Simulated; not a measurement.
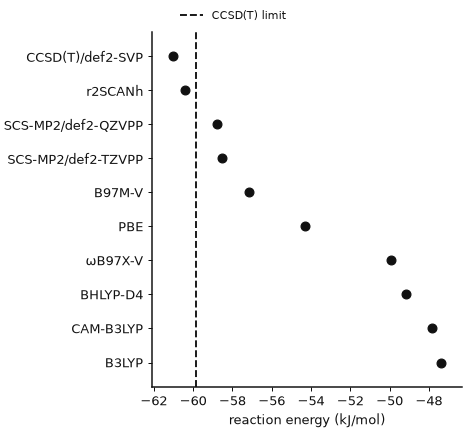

Electronic reaction energy of CH₈GaNSi (C[SiH](N)[GaH2]) + PH₃S (PS) → GaPH₄S (S[PH][GaH2]) + CH₇NSi (C[SiH2]N) (SMILES in brackets) at several levels (functionals in def2-TZVPP unless a basis is named), isolated molecules at PBE0-D4 triple-zeta geometries, minima by their frequencies, no zero-point or thermal terms. The line is frozen-core CCSD(T) at the basis limit (MP2 extrapolated from triple and quadruple zeta, plus CCSD(T) less MP2 in a smaller set). No dispersion term is added to r2SCANh, PBE, CAM-B3LYP and B3LYP. The distance of CCSD(T)/def2-SVP, SCS-MP2/def2-QZVPP and SCS-MP2/def2-TZVPP to the limit includes basis error.

Q: Which level comes closest to the line (CCSD(T) limit), and which misses most?

A: Closest r2SCANh (−60.4 kJ/mol), against −59.8 kJ/mol; farthest B3LYP (−47.4 kJ/mol).

Q: What range do the values span, the line included?

A: From −61.0 kJ/mol (CCSD(T)/def2-SVP) to −47.4 kJ/mol (B3LYP).

Caveats: no scalar relativity up to krypton; outer-core shells are correlated without core-valence functions, which makes the correlated values less sure.
